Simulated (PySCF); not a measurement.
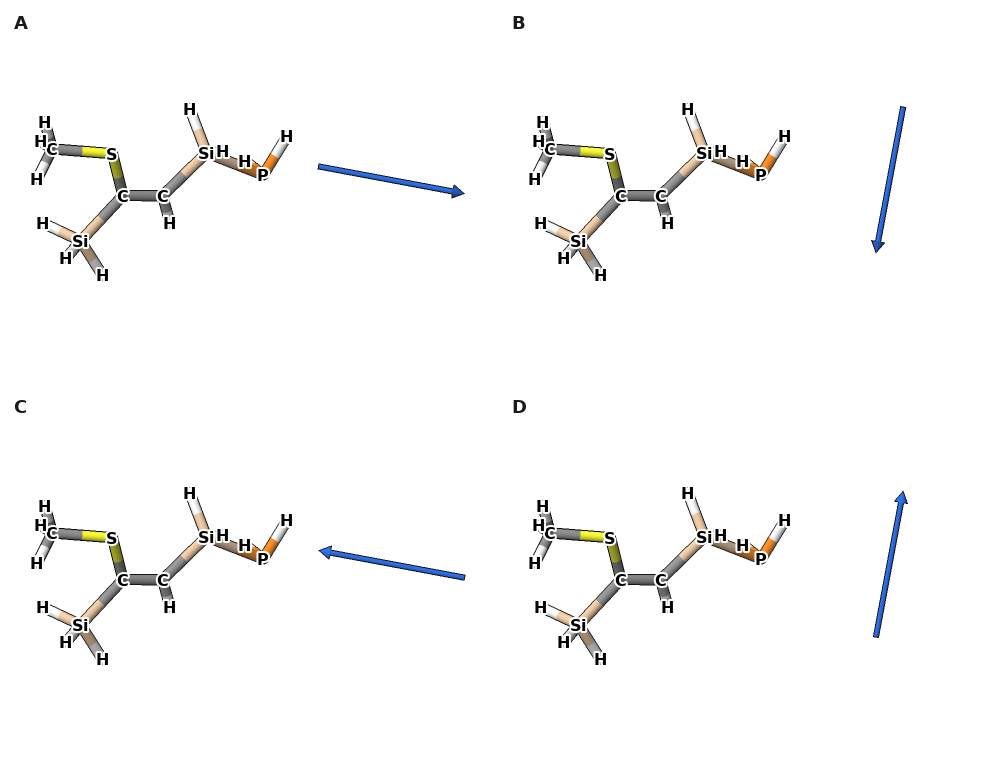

The same molecule four times, each with an arrow. The geometry was computed by an optimisation with GFN2-xTB. No frequency run is at hand to confirm it as a minimum. Method: PBE0/pcSseg-1, gas phase (PySCF 2.14.0).

Question: Which arrow points along the dipole moment, from the negative to the positive end?

Answer: C. The dipole moment is 2.66 D.

The geometry is semi-empirical. Around P, Si such bond lengths and angles can be off by a tenth of an ångström or more and by several degrees, and values that hang on the shape move with them.

Time and hardware: a run of the PBE0/pcSseg-1 NMR shielding calculation behind this (18 atoms in its input) took 33 s on one thread of Intel Xeon Platinum 8488C, with a peak memory of 0.85 GiB. The host was shared with other jobs.
